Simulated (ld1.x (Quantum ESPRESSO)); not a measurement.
# A PAW potential for Eu, from input to tests

Aim: build the potential from the settings below, then test how well it stands in for the atom: other configurations, scattering, ghost states and the plane-wave cutoff that it needs.

Method: ld1.x (Quantum ESPRESSO) 7.5, PBE, scalar-relativistic.

**1. The design**

The settings as typed:

```json
{"element": "europium (Eu, Z = 63)", "type": "PAW", "frozen core": "[Kr] 4d10", "valence charge": "17", "reference configuration": "4f7 5s2 5p6 5d0 6s1.5 6p0 (charge +0.5)", "partial waves": "5s (bound): rcut 1.75, rcutus 1.95 bohr; 6s (bound): rcut 1.75, rcutus 1.95 bohr; 5p (bound): rcut 2.45, rcutus 3.40 bohr; 6p (bound, empty): rcut 2.45, rcutus 3.40 bohr; 5d (bound, empty): rcut 1.95, rcutus 2.15 bohr; 5d channel at 3.7 Ry: rcut 1.95, rcutus 2.15 bohr; 4f (bound): rcut 1.00, rcutus 1.10 bohr; 4f channel at 0.1 Ry: rcut 1.00, rcutus 1.10 bohr", "local potential": "all-electron potential smoothed inside 2.30 bohr (lloc = -1)", "core correction": "Bessel-smoothed model core inside 0.65 bohr", "augmentation charge": "BESSEL, radius 0.70 bohr"}
```

An earlier all-electron run gives the scale for the radii.

All-electron outer shells of the reference configuration (PBE, scalar-relativistic, ld1.x):

```tsv
shell	level (eV)	outermost node (bohr)	outermost maximum (bohr)
4p	-261.26	0.30	0.55
4d	-137.76	0.27	0.57
5s	-47.64	0.67	1.23
5p	-26.74	0.72	1.41
6s	-5.99	1.66	3.51
4f	-5.66	–	0.60
5d	-4.21	0.82	2.11
6p	-3.18	2.01	4.57
```

**2. The generation run**

Input file Eu.in:

```
 &input
   title='Eu', zed=63., rel=1, dft='PBE', iswitch=3,
   config='[Xe] 4f7 5d0 6s1.5 6p0',
   nld=4, rlderiv=3.70, eminld=-6.0, emaxld=5.0, deld=0.02
 /
 &inputp
   pseudotype=3, lpaw=.true., tm=.true., lloc=-1, rcloc=2.30,
   nlcc=.true., new_core_ps=.true., rcore=0.65,
   which_augfun='BESSEL', rmatch_augfun=0.70,
   file_pseudopw='Eu.UPF', file_wfcaegen='ae.wfc', file_wfcncgen='nc.wfc', file_beta='beta', file_chi='chi', file_wfcusgen='us.wfc'
 /
8
5S  1  0   2.00   0.00  1.75  1.95  0.0
6S  2  0   1.50   0.00  1.75  1.95  0.0
5P  2  1   6.00   0.00  2.45  3.40  0.0
6P  3  1   0.00   0.00  2.45  3.40  0.0
5D  3  2   0.00   0.00  1.95  2.15  0.0
5D  3  2   0.00   3.70  1.95  2.15  0.0
4F  4  3   7.00   0.00  1.00  1.10  0.0
4F  4  3   0.00   0.10  1.00  1.10  0.0
 &test
   configts(1)='4f7 5s2 5p6 5d0 6s1.5 6p0'
 /
```

Command:

```console
$ ld1.x < Eu.in > Eu.out
```

The output, Eu.out (without the banner and most projector matrices):

```text
     Program LD1 v.7.5
     --------------------------- All-electron run ----------------------------

     Eu
     scalar relativistic calculation

     atomic number is 63.00
     dft =PBE   lsd =0 sic =0 latt =0  beta=0.20 tr2=1.0E-14
     Exchange-correlation= PBE
                           (   1   4   3   4   0   0   0)
     mesh =1261 r(mesh) = 100.16965 a.u. xmin = -7.00 dx = 0.01250
     1 Ry =  13.60569312 eV, c = 137.03599908

     n l     nl                  e(Ry)          e(Ha)          e(eV)
     1 0     1S 1( 2.00)     -3555.4538     -1777.7269    -48374.4136
     2 0     2S 1( 2.00)      -584.0278      -292.0139     -7946.1023
     2 1     2P 1( 6.00)      -520.3355      -260.1678     -7079.5257
     3 0     3S 1( 2.00)      -128.6852       -64.3426     -1750.8516
     3 1     3P 1( 6.00)      -108.8671       -54.4336     -1481.2126
     4 0     4S 1( 2.00)       -25.7195       -12.8597      -349.9311
     4 1     4P 1( 6.00)       -19.2019        -9.6009      -261.2549
     3 2     3D 1(10.00)       -82.3873       -41.1937     -1120.9363
     5 0     5S 1( 2.00)        -3.5014        -1.7507       -47.6388
     5 1     5P 1( 6.00)        -1.9656        -0.9828       -26.7437
     4 2     4D 1(10.00)       -10.1255        -5.0627      -137.7641
     4 3     4F 1( 7.00)        -0.4161        -0.2080        -5.6609
     5 2     5D 1( 0.00)        -0.3094        -0.1547        -4.2098
     6 0     6S 1( 1.50)        -0.4406        -0.2203        -5.9949
     6 1     6P 1( 0.00)        -0.2338        -0.1169        -3.1814

     final scf error:  5.2E-15 reached in  30 iterations

     Etot =  -21687.958331 Ry,  -10843.979166 Ha, -295079.705522 eV

     Ekin =   23236.973224 Ry,   11618.486612 Ha,  316155.126790 eV
     Encl =  -52851.833497 Ry,  -26425.916749 Ha, -719085.827551 eV
     Eh   =    8410.767623 Ry,    4205.383812 Ha,  114434.323211 eV
     Exc  =    -483.865681 Ry,    -241.932841 Ha,   -6583.327971 eV

     normalization and overlap integrals

     s(1S/1S) =  1.000000  <r> =   0.0223  <r2> =    0.0007  r(max) =   0.0142
     s(2S/2S) =  1.000000  <r> =   0.0951  <r2> =    0.0107  r(max) =   0.0806
     s(2P/2P) =  1.000000  <r> =   0.0839  <r2> =    0.0086  r(max) =   0.0652
     s(3S/3S) =  1.000000  <r> =   0.2495  <r2> =    0.0711  r(max) =   0.2275
     s(3P/3P) =  1.000000  <r> =   0.2480  <r2> =    0.0713  r(max) =   0.2247
     s(4S/4S) =  1.000000  <r> =   0.5660  <r2> =    0.3616  r(max) =   0.5256
     s(4P/4P) =  1.000000  <r> =   0.5994  <r2> =    0.4086  r(max) =   0.5526
     s(3D/3D) =  1.000000  <r> =   0.2259  <r2> =    0.0600  r(max) =   0.1839
     s(5S/5S) =  1.000000  <r> =   1.3808  <r2> =    2.1466  r(max) =   1.2298
     s(5P/5P) =  1.000000  <r> =   1.6286  <r2> =    3.0195  r(max) =   1.4111
     s(4D/4D) =  1.000000  <r> =   0.6542  <r2> =    0.4967  r(max) =   0.5737
     s(4F/4F) =  1.000000  <r> =   0.9727  <r2> =    1.3202  r(max) =   0.5956
     s(5D/5D) =  1.000000  <r> =   3.0332  <r2> =   11.2886  r(max) =   2.1051
     s(6S/6S) =  1.000000  <r> =   4.0447  <r2> =   18.4806  r(max) =   3.5144
     s(6P/6P) =  1.000000  <r> =   5.3654  <r2> =   32.6167  r(max) =   4.5693

     ------------------------ End of All-electron run ------------------------

     --------------------- Generating PAW atomic setup --------------------

      Generating local potential from pseudized AE potential:
      Matching radius rcloc =   2.3000

      Local pseudo, rcloc= 2.298 Estimated cut-off energy=     4.65 Ry

      Computing core charge for nlcc:

       r > 0.65 : true rho core
      Core charge pseudized with two Bessel functions
      Integrated core pseudo-charge :  24.80
      Wfc-us  5S rcutus= 1.929  Estimated cut-off energy=    14.25 Ry
      Wfc-us  6S rcutus= 1.929  Estimated cut-off energy=    27.02 Ry
      Wfc-us  5P rcutus= 3.428  Estimated cut-off energy=     7.61 Ry
      Wfc-us  6P rcutus= 3.428  Estimated cut-off energy=    14.30 Ry
      Wfc-us  5D rcutus= 2.132  Estimated cut-off energy=    24.41 Ry
      Wfc-us  5D rcutus= 2.132  Estimated cut-off energy=    42.55 Ry
      Wfc-us  4F rcutus= 1.113  Estimated cut-off energy=   126.70 Ry
      Wfc-us  4F rcutus= 1.113  Estimated cut-off energy=   129.96 Ry

     Required augmentation: BESSEL   radius:    0.700000
     Suggested rho cutoff for augmentation: 314.85 Ry

     Estimated PAW energy = -641.804726 Ryd

     The PAW screened D coefficients
     4.88540     1.60632     0.00000     0.00000     0.00000     0.00000
     0.00000     0.00000
     1.60632     0.52100     0.00000     0.00000     0.00000     0.00000
     0.00000     0.00000
     0.00000     0.00000    -1.36401     0.72771     0.00000     0.00000
     0.00000     0.00000
     0.00000     0.00000     0.72771     0.95795     0.00000     0.00000
     0.00000     0.00000
     0.00000     0.00000     0.00000     0.00000     0.02300     0.01339
     0.00000     0.00000
     0.00000     0.00000     0.00000     0.00000     0.01339    -0.22307
     0.00000     0.00000
     0.00000     0.00000     0.00000     0.00000     0.00000     0.00000
    -7.48194    -4.32478
     0.00000     0.00000     0.00000     0.00000     0.00000     0.00000
    -4.32478    -2.50883

     The PAW descreened D coefficients (US)
    -7.43208    -2.48441     0.00000     0.00000     0.00000     0.00000
     0.00000     0.00000
    -2.48441    -0.86755     0.00000     0.00000     0.00000     0.00000
     0.00000     0.00000
     0.00000     0.00000    16.29080    -6.22206     0.00000     0.00000
     0.00000     0.00000
     0.00000     0.00000    -6.22206   -14.09675     0.00000     0.00000
     0.00000     0.00000
     0.00000     0.00000     0.00000     0.00000    -0.34203    -0.93704
     0.00000     0.00000
     0.00000     0.00000     0.00000     0.00000    -0.93704    -2.42163
     0.00000     0.00000
     0.00000     0.00000     0.00000     0.00000     0.00000     0.00000
     1.00119     0.82720
     0.00000     0.00000     0.00000     0.00000     0.00000     0.00000
     0.82720     0.64128

     ------------------- End of pseudopotential generation -------------------

     [... the all-electron block is printed once more ...]


     Computing logarithmic derivative in   3.71781
     Computing logarithmic derivative in   3.71781
     Computing the partial wave expansion
     R is outside the sphere for l=    0 j= 0.00
     R is outside the sphere for l=    0 j= 0.00
     R is outside the sphere for l=    1 j= 0.00
     R is outside the sphere for l=    1 j= 0.00
     R is outside the sphere for l=    2 j= 0.00
     R is outside the sphere for l=    2 j= 0.00
     R is outside the sphere for l=    3 j= 0.00
     R is outside the sphere for l=    3 j= 0.00

     ---------------------- Testing the pseudopotential ----------------------

     Eu
     scalar relativistic calculation

     atomic number is 63.00   valence charge is 17.00
     dft = SLA  PW   PBX  PBC   lsd =0 sic =0 latt =0  beta=0.20 tr2=1.0E-14
     mesh =1261 r(mesh) = 100.16965 xmin = -7.00 dx = 0.01250

     n l     nl             e AE (Ry)        e PS (Ry)    De AE-PS (Ry)
     4 3     4F   1( 7.00)       -0.41607       -0.41605       -0.00002
     1 0     5S   1( 2.00)       -3.50139       -3.50142        0.00004
     2 1     5P   1( 6.00)       -1.96562       -1.96563        0.00000
     3 2     5D   1( 0.00)       -0.30942       -0.30942        0.00001
     2 0     6S   1( 1.50)       -0.44062       -0.44063        0.00001
     3 1     6P   1( 0.00)       -0.23383       -0.23386        0.00003

     eps = 2.5E-15  iter = 11

     Etot =  -21687.958331 Ry,  -10843.979166 Ha, -295079.705522 eV
     Etotps =  -641.804729 Ry,    -320.902365 Ha,   -8732.198193 eV

     Ekin =     369.452246 Ry,     184.726123 Ha,    5026.653878 eV
     Encl =    -701.021966 Ry,    -350.510983 Ha,   -9537.889746 eV
     Ehrt =     173.630874 Ry,      86.815437 Ha,    2362.368390 eV
     Ecxc =    -483.865883 Ry,    -241.932941 Ha,   -6583.330715 eV
     (Ecc =     -86.755131 Ry,     -43.377566 Ha,   -1180.363691 eV)

     ---------------------- End of pseudopotential test ----------------------
```

It took 2 s on 1 thread of Neoverse-V2, shared host. (Generation and the later configuration tests together.)

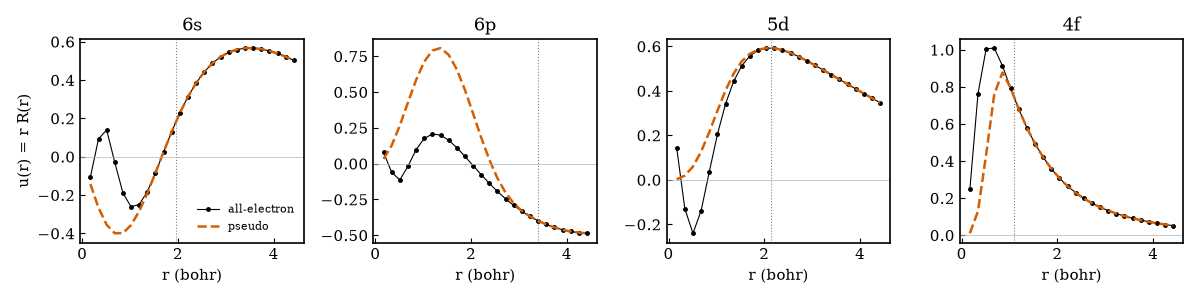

All-electron and pseudo partial waves (6s, 6p, 5d, 4f), with the matching radii dotted. The curves join 26 sampled radii, too few to resolve the innermost nodes.

**3. Transferability test**

Input file Eu.test.in:

```
 &input
   title='Eu', zed=63., rel=1, dft='PBE', iswitch=2,
   config='[Xe] 4f7 5d0 6s1.5 6p0'
 /
 &test
   file_pseudo='Eu.UPF', nconf=8,
   configts(1)='4f7 5s2 5p6 5d0 6s1.5 6p0',
   configts(2)='4f7 5s2 5p6 5d0 6s2 6p0',
   configts(3)='4f7 5s2 5p6 5d0 6s1 6p0',
   configts(4)='4f7 5s2 5p6 5d0 6s0 6p0',
   configts(5)='4f7 5s2 5p6 5d0 6s0 6p2',
   configts(6)='4f6 5s2 5p6 5d1 6s1 6p0',
   configts(7)='4f7 5s2 5p6 5d1 6s0 6p0',
   configts(8)='4f7 5s2 5p6 5d1 6s1 6p0'
 /
```

Command:

```console
$ ld1.x < Eu.test.in > Eu.test.out
```

Eu.test.out, the pseudopotential blocks, each with the warnings that came before it:

```text
     ---------------------- Testing the pseudopotential ----------------------

     Eu
     scalar relativistic calculation

     atomic number is 63.00   valence charge is 17.00
     dft =SLA  PW   PBX  PBC   lsd =0 sic =0 latt =0  beta=0.20 tr2=1.0E-14
     mesh =1261 r(mesh) = 100.16965 xmin = -7.00 dx = 0.01250

     n l     nl             e AE (Ry)        e PS (Ry)    De AE-PS (Ry)
     4 3     4F   1( 7.00)       -0.41607       -0.41605       -0.00002
     1 0     5S   1( 2.00)       -3.50139       -3.50142        0.00004
     2 1     5P   1( 6.00)       -1.96562       -1.96563        0.00000
     3 2     5D   1( 0.00)       -0.30942       -0.30942        0.00001
     2 0     6S   1( 1.50)       -0.44062       -0.44063        0.00001
     3 1     6P   1( 0.00)       -0.23383       -0.23386        0.00003

     eps = 2.7E-15  iter = 11

     Etot =  -21687.958331 Ry,  -10843.979166 Ha, -295079.705522 eV
     Etotps =  -641.804729 Ry,    -320.902365 Ha,   -8732.198192 eV

     Ekin =     369.452246 Ry,     184.726123 Ha,    5026.653880 eV
     Encl =    -701.021966 Ry,    -350.510983 Ha,   -9537.889747 eV
     Ehrt =     173.630874 Ry,      86.815437 Ha,    2362.368390 eV
     Ecxc =    -483.865883 Ry,    -241.932941 Ha,   -6583.330715 eV
     (Ecc =     -86.755131 Ry,     -43.377566 Ha,   -1180.363691 eV)

     ---------------------- End of pseudopotential test ----------------------

     ---------------------- Testing the pseudopotential ----------------------

     Eu
     [...]
     n l     nl             e AE (Ry)        e PS (Ry)    De AE-PS (Ry)
     4 3     4F   1( 7.00)       -0.19965       -0.20113        0.00148
     1 0     5S   1( 2.00)       -3.28277       -3.28411        0.00134
     2 1     5P   1( 6.00)       -1.74730       -1.74768        0.00039
     3 2     5D   1( 0.00)       -0.11443       -0.11471        0.00028
     2 0     6S   1( 2.00)       -0.26626       -0.26640        0.00014
     3 1     6P   1( 0.00)       -0.08792       -0.08847        0.00055

     eps = 4.6E-15  iter = 23

     Etot =  -21688.134426 Ry,  -10844.067213 Ha, -295082.101416 eV
     Etotps =  -641.980949 Ry,    -320.990475 Ha,   -8734.595785 eV
     dEtot_ae =      -0.176095 Ry
     dEtot_ps =      -0.176220 Ry,   Delta E=       0.000125 Ry

     [...]
     ---------------------- End of pseudopotential test ----------------------

     ---------------------- Testing the pseudopotential ----------------------

     Eu
     [...]
     n l     nl             e AE (Ry)        e PS (Ry)    De AE-PS (Ry)
     4 3     4F   1( 7.00)       -0.65419       -0.65285       -0.00134
     1 0     5S   1( 2.00)       -3.74202       -3.74030       -0.00172
     2 1     5P   1( 6.00)       -2.20537       -2.20534       -0.00003
     3 2     5D   1( 0.00)       -0.52385       -0.52334       -0.00051
     2 0     6S   1( 1.00)       -0.62670       -0.62639       -0.00030
     3 1     6P   1( 0.00)       -0.39243       -0.39199       -0.00044

     eps = 4.9E-15  iter = 21

     Etot =  -21687.692061 Ry,  -10843.846031 Ha, -295076.082731 eV
     Etotps =  -641.538421 Ry,    -320.769211 Ha,   -8728.574886 eV
     dEtot_ae =       0.266270 Ry
     dEtot_ps =       0.266308 Ry,   Delta E=      -0.000038 Ry

     [...]
     ---------------------- End of pseudopotential test ----------------------

     Warning: n=2, l=1 expected 0 nodes, found 1
     ---------------------- Testing the pseudopotential ----------------------

     Eu
     [...]
     n l     nl             e AE (Ry)        e PS (Ry)    De AE-PS (Ry)
     4 3     4F   1( 7.00)       -1.18690       -1.18830        0.00139
     1 0     5S   1( 2.00)       -4.28010       -4.27588       -0.00422
     2 1     5P   1( 6.00)       -2.73905       -2.74272        0.00367
     3 2     5D   1( 0.00)       -1.00115       -1.00064       -0.00051
     2 0     6S   1( 0.00)       -1.02646       -1.02646        0.00001
     3 1     6P   1( 0.00)       -0.72712       -0.72992        0.00280

     eps = 3.8E-15  iter = 21

     Etot =  -21686.866256 Ry,  -10843.433128 Ha, -295064.847080 eV
     Etotps =  -640.712758 Ry,    -320.356379 Ha,   -8717.341160 eV
     dEtot_ae =       1.092075 Ry
     dEtot_ps =       1.091972 Ry,   Delta E=       0.000104 Ry

     [...]
     ---------------------- End of pseudopotential test ----------------------
```

4 tests gave no usable energy difference (4f7 5s2 5p6 5d0 6s0 6p2; 4f6 5s2 5p6 5d1 6s1 6p0; 4f7 5s2 5p6 5d1 6s0 6p0; 4f7 5s2 5p6 5d1 6s1 6p0); the test run stopped with "negative norm?".

Energies count from the reference configuration 4f7 5s2 5p6 5d0 6s1.5 6p0; the error is all-electron less pseudo. A star marks tests that logged a warning.

```tsv
valence configuration	charge	ΔE all-electron (eV)	error AE − PS (meV)
4f7 5s2 5p6 5d0 6s2 6p0	0	-2.396	+1.7
4f7 5s2 5p6 5d0 6s1 6p0	+1	3.623	-0.5
4f7 5s2 5p6 5d0 6s0 6p0 *	+2	14.858	+1.4
```

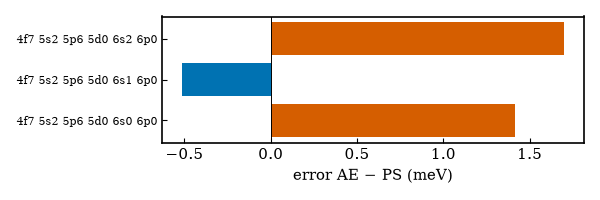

Error of the potential in each test configuration.

**4. Scattering by logarithmic derivatives**

Taken from the files of the generation run. The phase is arctan(r·u′/u) with u = r·R, unwrapped, with energies in Ry. A pole is an energy at which the radial function vanishes at the test radius. The pseudo phase is shifted by a multiple of π to meet the all-electron one at the reference energy. Levels narrower than the energy grid can be missing from the poles. Left out: p, d, where the overlap operator is not positive , so their phases aren't trusted. The last column is the largest difference on the grid between −1 and +1 Ry.

```tsv
channel	radius (bohr)	reference (Ry)	poles AE	poles PS	window around the reference with phases within 0.05 rad (Ry)	largest difference near zero (rad)
s	3.72	-0.44	-3.49, 0.67	-3.49, 0.66, 3.75	below 1.8	0.004
f	3.72	-0.42	-0.40, 1.98	-0.40, 1.98	below 3.4	0.000
```

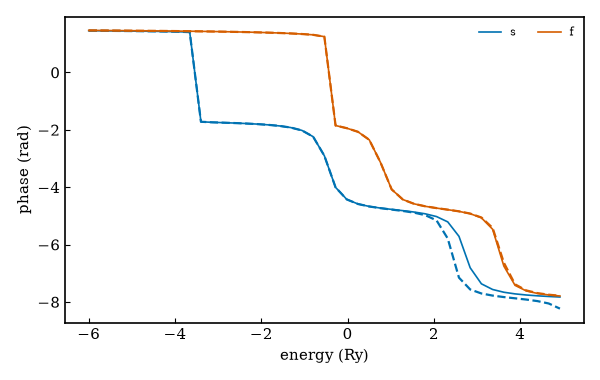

All-electron (solid) and pseudo (dashed) phases against energy.

**5. Plane-wave convergence, by spherical Bessel functions**

This step uses the generator's waves and projectors in a separate script. Basis: spherical Bessel functions vanishing at 20 bohr, q² up to the cutoff; potential fixed at the reference.

No cutoffs are read. The overlap operator is not positive in p, d (lowest eigenvalue -0.973), so the test is not defined there. The ghost test is not conclusive.

**6. Outcome**

```
                                                quantity                                                     value
                                                 cutoffs                                            not determined
                                            bound ghosts                                            not determined
                            largest test error (AE − PS)  +1.7 meV, for 4f7 5s2 5p6 5d0 6s2 6p0 (4 tests unsolved)
largest phase difference near zero energy, channels read                                                 0.004 rad
         lowest eigenvalue of the overlap (Bessel basis)                                                -0.973 (p)
```

What this shows: The overlap operator is not positive definite in p, d, so a plane-wave run would break down once the basis is large enough. By total energies transferability is very good where solved: the largest error is 1.7 meV on 2.4 eV, for 4f7 5s2 5p6 5d0 6s2 6p0. The test run broke off, so later configurations gave nothing; the verdict rests on few tests. No cutoffs are read. Ghosts could not be judged. Near zero energy the phases of the channels with partial waves that could be evaluated agree within 0.004 rad. These are tests on the free atom; a crystal test is still owed.
